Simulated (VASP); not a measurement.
**NiO: geometry relaxation (part 1 of 2)**

The run: geometry relaxation of NiO (4 atoms in the cell). Method and program: Kohn-Sham DFT of a periodic cell, PBE, DFT+U, VASP PAW PBE potentials, recommended, spin-polarised (VASP 6.6.1).

The structure was built on a prototype by a generator; it need not be a known phase.

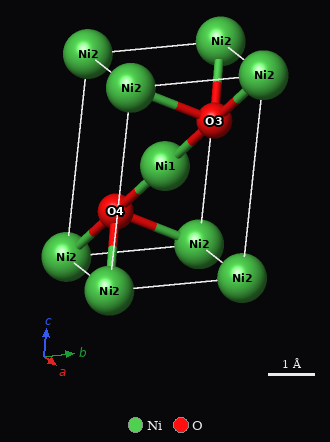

*The structure as given in the input (ball-and-stick view of the reduced cell, seen slightly off an axis; atoms are numbered from 1 in the order of the input).*

Near neighbours in the crystal (not all of them lie inside the picture): Ni has 6 O at 2.11 Å; O has 6 Ni at 2.11 Å.

**INCAR**
```
SYSTEM = NiO
PREC = Accurate ; ENCUT = 520
EDIFF = 1E-7 ; ISMEAR = 0
SIGMA = 0.02 ; LREAL = .False.
LASPH = .True. ; NELM = 100
ALGO = Normal ; ISIF = 4
LWAVE = .False. ; LCHARG = .False.
ISPIN = 2 ; MAGMOM = 2 -2 0 0
LORBIT = 11 ; LMAXMIX = 4
LDAU = .True. ; LDAUTYPE = 2
LDAUL = 2 -1 ; LDAUU = 6.2 0
LDAUJ = 0 0 ; LDAUPRINT = 1
GGA = PE ; IBRION = 2
NSW = 80 ; EDIFFG = -0.002
```

**KPOINTS**
```
Automatic mesh
0
Gamma
  12 12 12
  0 0 0
```

**POSCAR**
```
NiO                                     
1.0
   -0.0000000000      1.7252720349      4.8737592189
   -1.4941294102     -0.8626360175      4.8737592189
    1.4941294102     -0.8626360175      4.8737592189
  Ni              O             
     2     2
Direct
     0.5000000000000000    0.5000000000000000    0.5000000000000000
     0.0000000000000000    0.0000000000000000    0.0000000000000000
     0.2500000000000000    0.2500000000000000    0.2500000000000000
     0.7500000000000000    0.7500000000000000    0.7500000000000000
```

Machine: 1 thread of Intel Xeon (Granite Rapids), 64 GiB of memory available, shared host.

Run as:
```bash
cat potpaw_PBE.64/Ni/POTCAR potpaw_PBE.64/O/POTCAR > POTCAR
mpirun -np 1 vasp_std > vasp.out
```

**OSZICAR**
```
N       E                     dE             d eps       ncg     rms          rms(c)
DAV:   1     0.260885063079E+03    0.26089E+03   -0.16164E+04 15328   0.212E+03
DAV:   2     0.119020702038E+02   -0.24898E+03   -0.23259E+03 15736   0.401E+02
DAV:   3    -0.185062226629E+02   -0.30408E+02   -0.29298E+02 17080   0.164E+02
DAV:   4    -0.193676239837E+02   -0.86140E+00   -0.85774E+00 16916   0.289E+01
DAV:   5    -0.193871701445E+02   -0.19546E-01   -0.19539E-01 17860   0.424E+00    0.210E+01
DAV:   6    -0.185229161534E+02    0.86425E+00   -0.39247E+01 23668   0.134E+02    0.231E+01
DAV:   7    -0.201019800129E+02   -0.15791E+01   -0.59223E+00 19300   0.480E+01    0.125E+01
DAV:   8    -0.202457908413E+02   -0.14381E+00   -0.20902E+00 22052   0.327E+01    0.893E+00
DAV:   9    -0.204672934861E+02   -0.22150E+00   -0.42937E-01 22580   0.222E+01    0.212E+00
DAV:  10    -0.204562501049E+02    0.11043E-01   -0.22717E-01 23592   0.924E+00    0.540E-01
DAV:  11    -0.204612746788E+02   -0.50246E-02   -0.53377E-02 15784   0.224E+00    0.173E-01
DAV:  12    -0.204620865660E+02   -0.81189E-03   -0.13111E-03 27304   0.737E-01    0.109E-01
DAV:  13    -0.204623778004E+02   -0.29123E-03   -0.10121E-03 21348   0.985E-01    0.101E-01
DAV:  14    -0.204623947704E+02   -0.16970E-04   -0.30353E-04 22448   0.427E-01    0.340E-02
DAV:  15    -0.204623994678E+02   -0.46974E-05   -0.86390E-05 19532   0.131E-01    0.125E-02
DAV:  16    -0.204624028067E+02   -0.33389E-05   -0.54790E-06 24144   0.502E-02    0.610E-03
DAV:  17    -0.204624048118E+02   -0.20051E-05   -0.21640E-06 25396   0.441E-02    0.471E-03
DAV:  18    -0.204624050904E+02   -0.27859E-06   -0.95709E-07 19876   0.126E-02    0.260E-03
DAV:  19    -0.204624052642E+02   -0.17383E-06   -0.45789E-07 19028   0.209E-02    0.193E-03
DAV:  20    -0.204624053042E+02   -0.40036E-07   -0.18251E-07 10996   0.633E-03
   1 F= -.20462405E+02 E0= -.20462405E+02  d E =-.204624E+02  mag=    -0.0000
       N       E                     dE             d eps       ncg     rms          rms(c)
DAV:   1    -0.204624082101E+02   -0.29459E-05   -0.14013E-04 16176   0.108E-01    0.116E-02
DAV:   2    -0.204624071050E+02    0.11051E-05   -0.19288E-06 17772   0.288E-02    0.731E-03
DAV:   3    -0.204624063285E+02    0.77652E-06   -0.51372E-07 17116   0.133E-02    0.426E-03
DAV:   4    -0.204624064908E+02   -0.16232E-06   -0.11077E-07  9200   0.557E-03    0.644E-04
DAV:   5    -0.204624064985E+02   -0.77043E-08   -0.40364E-08  7860   0.266E-03
   2 F= -.20462406E+02 E0= -.20462406E+02  d E =-.119430E-05  mag=     0.0000
```

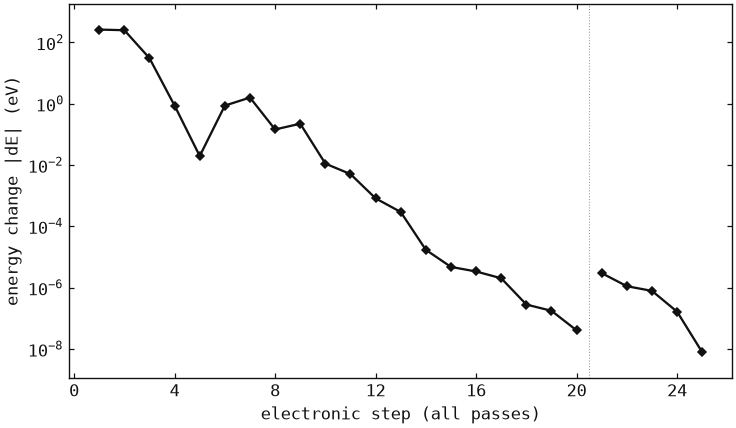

*Convergence of the self-consistent field: energy change |dE| against the electronic step. Each stretch between dotted lines is the SCF of one geometry step of a relaxation.*

The 2 ionic steps take 5 to 20 electronic steps each. The density is held fixed in the first few steps, and dE rises again when its update begins.

**Parts of OUTCAR**
```
SYSTEM = NiO
   PREC = Accurate
   ENCUT = 520
   EDIFF = 1E-7
   ISMEAR = 0
   LREAL = .False.
   LASPH = .True.
   NELM = 100
   ISIF = 4
   ISPIN = 2
   LORBIT = 11
   GGA = PE
   IBRION = 2
   NSW = 80
   EDIFFG = -0.002

 ion  position               nearest neighbor table
   1  0.500  0.500  0.500-   3 2.11   3 2.11   4 2.11   4 2.11   3 2.11   4 2.11   2 2.99   2 2.99
                             2 2.99   2 2.99   2 2.99   2 2.99
   2  0.000  0.000  0.000-   4 2.11   4 2.11   3 2.11   3 2.11   4 2.11   3 2.11   1 2.99   1 2.99
                             1 2.99   1 2.99   1 2.99   1 2.99
   3  0.250  0.250  0.250-   2 2.11   2 2.11   1 2.11   1 2.11   2 2.11   1 2.11
   4  0.750  0.750  0.750-   1 2.11   1 2.11   2 2.11   2 2.11   1 2.11   2 2.11

  LATTYP: Found a trigonal (rhomboedric) cell.
 ALAT       =     5.1701153292
 COS(alpha) =     0.8329655842

  Lattice vectors:

 A1 = (   0.0000000000,   1.7252720349,   4.8737592189)
 A2 = (  -1.4941294102,  -0.8626360175,   4.8737592189)
 A3 = (   1.4941294102,  -0.8626360175,   4.8737592189)

Analysis of symmetry for initial positions (statically):
=====================================================================
 Subroutine PRICEL returns following result:

  LATTYP: Found a trigonal (rhomboedric) cell.
 ALAT       =     2.9857906531
 COS(alpha) =     0.4991730204

  Lattice vectors:

 A1 = (  -1.4941294102,   0.8626360174,   2.4368796094)
 A2 = (   0.0000000000,  -1.7252720349,   2.4368796095)
 A3 = (   1.4941294102,   0.8626360174,   2.4368796094)

   2 primitive cells build up your supercell.

 Routine SETGRP: Setting up the symmetry group for a
 trigonal (rhombohedral) supercell.

 Subroutine GETGRP returns: Found 12 space group operations
 (whereof 12 operations were pure point group operations)
 out of a pool of 12 trial point group operations.

The static configuration has the point symmetry D_3d.

Analysis of symmetry for dynamics (positions and initial velocities):
=====================================================================
 Subroutine PRICEL returns following result:

  LATTYP: Found a trigonal (rhomboedric) cell.
 ALAT       =     2.9857906531
 COS(alpha) =     0.4991730204

  Lattice vectors:

 A1 = (  -1.4941294102,   0.8626360174,   2.4368796094)
 A2 = (   0.0000000000,  -1.7252720349,   2.4368796095)
 A3 = (   1.4941294102,   0.8626360174,   2.4368796094)

   2 primitive cells build up your supercell.

 Routine SETGRP: Setting up the symmetry group for a
 trigonal (rhombohedral) supercell.

 Subroutine GETGRP returns: Found 12 space group operations
 (whereof 12 operations were pure point group operations)
 out of a pool of 12 trial point group operations.

The dynamic configuration has the point symmetry D_3d.

Analysis of structural, dynamic, and magnetic symmetry:
=====================================================================
 Subroutine PRICEL returns following result:

  LATTYP: Found a trigonal (rhomboedric) cell.
 ALAT       =     2.9857906531
 COS(alpha) =     0.4991730204

  Lattice vectors:

 A1 = (  -1.4941294102,   0.8626360174,   2.4368796094)
 A2 = (   0.0000000000,  -1.7252720349,   2.4368796095)
 A3 = (   1.4941294102,   0.8626360174,   2.4368796094)

   2 primitive cells build up your supercell.

 Routine SETGRP: Setting up the symmetry group for a
 trigonal (rhombohedral) supercell.

 Subroutine GETGRP returns: Found 12 space group operations
 (whereof 12 operations were pure point group operations)
 out of a pool of 12 trial point group operations.

The overall configuration has the point symmetry D_3d.

 Subroutine INISYM returns: Found 12 space group operations
 (whereof 12 operations are pure point group operations),
 and found     2 'primitive' translations

----------------------------------------------------------------------------------------

                                     Primitive cell

  volume of cell :      18.8452

  direct lattice vectors                    reciprocal lattice vectors
    -1.494129410  0.862636017  2.436879609    -0.334643035  0.193206246  0.136786952
     0.000000000 -1.725272035  2.436879609     0.000000000 -0.386412492  0.136786952
     1.494129410  0.862636017  2.436879609     0.334643035  0.193206246  0.136786952

  length of vectors
     2.985790653  2.985790653  2.985790653     0.409908873  0.409908873  0.409908873

  position of ions in fractional coordinates (direct lattice)
     0.000000000  1.000000000  0.000000000
     0.500000000  0.500000000  0.500000000

  ion indices of the primitive-cell ions
   primitive index   ion index
                 1           1
                 2           3

----------------------------------------------------------------------------------------

 KPOINTS: Automatic mesh

Automatic generation of k-mesh.
 Grid dimensions read from file:
 generate k-points for:   12   12   12

 Generating k-lattice:

  Cartesian coordinates                     Fractional coordinates (reciprocal lattice)
     0.000000000  0.032201041  0.005699456     0.083333333  0.000000000  0.000000000
    -0.027886920 -0.016100521  0.005699456     0.000000000  0.083333333 -0.000000000
     0.027886920 -0.016100521  0.005699456     0.000000000 -0.000000000  0.083333333

  Length of vectors
     0.032701542  0.032701542  0.032701542

  Shift w.r.t. Gamma in fractional coordinates (k-lattice)
     0.000000000  0.000000000  0.000000000

 Subroutine IBZKPT returns following result:
 ===========================================

 Found    189 irreducible k-points:

 Following reciprocal coordinates:
            Coordinates               Weight
  0.000000  0.000000  0.000000      1.000000
  0.083333 -0.000000 -0.000000      6.000000
  0.166667 -0.000000 -0.000000      6.000000
  0.250000 -0.000000 -0.000000      6.000000
  0.333333  0.000000  0.000000      6.000000
  0.416667  0.000000  0.000000      6.000000
  0.500000 -0.000000 -0.000000      3.000000
  0.083333  0.083333 -0.000000      6.000000
  0.166667  0.083333  0.000000     12.000000
  0.250000  0.083333  0.000000     12.000000
  0.333333  0.083333  0.000000     12.000000
  0.416667  0.083333 -0.000000     12.000000
  0.500000  0.083333  0.000000     12.000000
 -0.416667  0.083333 -0.000000     12.000000
 -0.333333  0.083333  0.000000     12.000000
 -0.250000  0.083333  0.000000     12.000000
 -0.166667  0.083333  0.000000     12.000000
 -0.083333  0.083333 -0.000000      6.000000
  0.166667  0.166667 -0.000000      6.000000
  0.250000  0.166667 -0.000000     12.000000
  0.333333  0.166667 -0.000000     12.000000
  0.416667  0.166667 -0.000000     12.000000
  0.500000  0.166667 -0.000000     12.000000
 -0.416667  0.166667 -0.000000     12.000000
 [... further k-points ...]
   k-points           NKPTS =    189   k-points in BZ     NKDIM =    189   number of bands    NBANDS=     20
   number of dos      NEDOS =    301   number of ions     NIONS =      4
   total plane-waves  NPLWV =  64000
   dimension x,y,z NGX =    40 NGY =   40 NGZ =   40
   dimension x,y,z NGXF=    80 NGYF=   80 NGZF=   80
   ions per type =               2   2
   NGX,Y,Z   is equivalent  to a cutoff of  12.86, 12.86, 12.86 a.u.
   NGXF,Y,Z  is equivalent  to a cutoff of  25.72, 25.72, 25.72 a.u.
 SYSTEM =  NiO
   PREC   = accura    normal or accurate (medium, high low for compatibility)
   ISTART =      0    job   : 0-new  1-cont  2-samecut
   ICHARG =      2    charge: 1-file 2-atom 10-const
   ISPIN  =      2    spin polarized calculation?
   LNONCOLLINEAR =      F non collinear calculations
   LSORBIT =      F    spin-orbit coupling
   LASPH  =      T    aspherical Exc in radial PAW
   ENCUT  =  520.0 eV  38.22 Ry    6.18 a.u.   9.61  9.61  9.61*2*pi/ulx,y,z
   NELM   =    100;   NELMIN=  2; NELMDL= -5     # of ELM steps
   EDIFF  = 0.1E-06   stopping-criterion for ELM
   LREAL  =      F    real-space projection
   EDIFFG = -.2E-02   stopping-criterion for IOM
   NSW    =     80    number of steps for IOM
   IBRION =      2    ionic relax: 0-MD 1-quasi-New 2-CG
   NFREE  =      1    steps in history (QN), initial steepest desc. (CG)
   ISIF   =      4    stress and relaxation
   ISYM   =      2    0-nonsym 1-usesym 2-fastsym
   POTIM  = 0.5000    time-step for ionic-motion
   TEBEG  =    0.0;   TEEND  =   0.0 temperature during run
   PSTRESS=    0.0 pullay stress
   NELECT =      32.0000    total number of electrons
   NUPDOWN=      -1.0000    fix difference up-down
   EMIN   =  10.00;   EMAX   =-10.00  energy-range for DOS
   EFERMI =   0.00;   METHOD = LEGACY
   ISMEAR =     0;   SIGMA  =   0.02  broadening in eV -4-tet -1-fermi 0-gaus
   EFERMI_NEDOS =   21; number of points for ismear=-14 and -15
   IALGO  =     38    algorithm
   IMIX   =      4    mixing-type and parameters
     AMIX     =   0.40;   BMIX     =  1.00
     AMIX_MAG =   1.60;   BMIX_MAG =  1.00
  volume/ion in A,a.u.               =       9.42        63.59
  Fermi-wavevector in a.u.,A,eV,Ry     =   1.550176  2.929409 32.695437  2.403047
  Thomas-Fermi vector in A             =   2.654877
   LORBIT       =     11    0 simple, 1 ext, 2 COOP (PROOUT), +10 PAW based schemes
 LDA+U is selected, type is set to LDAUTYPE =  2
   angular momentum for each species LDAUL =     2   -1
   U (eV)           for each species LDAUU =   6.2  0.0
   J (eV)           for each species LDAUJ =   0.0  0.0
   GGA     = PE    functional components
   LHFCALC =     F    Hartree Fock is set to
   AEXX    =    0.0000 exact exchange contribution
   IVDW    =     0    specifies the selected vdW correction
   LEPSILON=     F    determine dielectric tensor
   LRPA    =     F    only Hartree local field effects (RPA)
 conjugate gradient relaxation of ions
 spin polarized calculation
 Gauss-broadening in eV      SIGMA  =   0.02
  energy-cutoff  :      520.00
  volume of cell :       37.69
 maximum number of plane-waves:      1041
   NGX = 19   NGY = 19   NGZ = 19

--------------------------------------- Ionic step        1  -------------------------------------------

 number of electron      32.0000003 magnetization       0.0000000

 number of electron      32.0000003 magnetization      -0.0000000

 Free energy of the ion-electron system (eV)
  ---------------------------------------------------
  ext. energy  EPLUGINS =         0.00000000
  ---------------------------------------------------
  free energy    TOTEN  =       -20.46240530 eV

  energy without entropy =      -20.46240530  energy(sigma->0) =      -20.46240530

------------------------ aborting loop because EDIFF is reached ----------------------------------------

  FORCE on cell =-STRESS in cart. coord.  units (eV):
  Direction    XX          YY          ZZ          XY          YZ          ZX
  --------------------------------------------------------------------------------------
  -------------------------------------------------------------------------------------
  Total       -1.1934103     -1.1934103     -1.1794991      0.0000000      0.0000000      0.0000000
  in kB      -50.7305133    -50.7305134    -50.1391603      0.0000000      0.0000000      0.0000000
  external PRESSURE =     -50.5333957 kB  Pullay stress =       0.0000000 kB

 VOLUME and BASIS-vectors are now :
 -----------------------------------------------------------------------------
  energy-cutoff  :      520.00
  volume of cell :       37.69
      direct lattice vectors                 reciprocal lattice vectors
     0.000000000  1.725272035  4.873759219     0.000000000  0.386412492  0.068393476
    -1.494129410 -0.862636017  4.873759219    -0.334643035 -0.193206246  0.068393476
     1.494129410 -0.862636017  4.873759219     0.334643035 -0.193206246  0.068393476

 POSITION                                       TOTAL-FORCE (eV/Angst)
 -----------------------------------------------------------------------------------
      0.00000     -0.00000      7.31064         0.000000     -0.000000     -0.000000
      0.00000      0.00000      0.00000         0.000000     -0.000000      0.000000
      0.00000     -0.00000      3.65532         0.000000     -0.000000     -0.000000
      0.00000     -0.00000     10.96596        -0.000000      0.000000      0.000000
 -----------------------------------------------------------------------------------
    total drift:                               -0.000000      0.000000      0.000000

  FREE ENERGIE OF THE ION-ELECTRON SYSTEM (eV)
  ---------------------------------------------------
  free  energy   TOTEN  =       -20.4624053042 eV

  energy  without entropy=      -20.4624053042  energy(sigma->0) =      -20.46240530

--------------------------------------- Ionic step        2  -------------------------------------------

 number of electron      32.0000002 magnetization      -0.0000000

atom =   1  type =  1  l = 2

 onsite density matrix

spin component  1
```

The PBE+U cell relaxation behind this (4 atoms in its input) took 8 min of wall time on one MPI rank of Intel Xeon 6975P-C (Granite Rapids). The machine was shared with other jobs, which can slow a run.
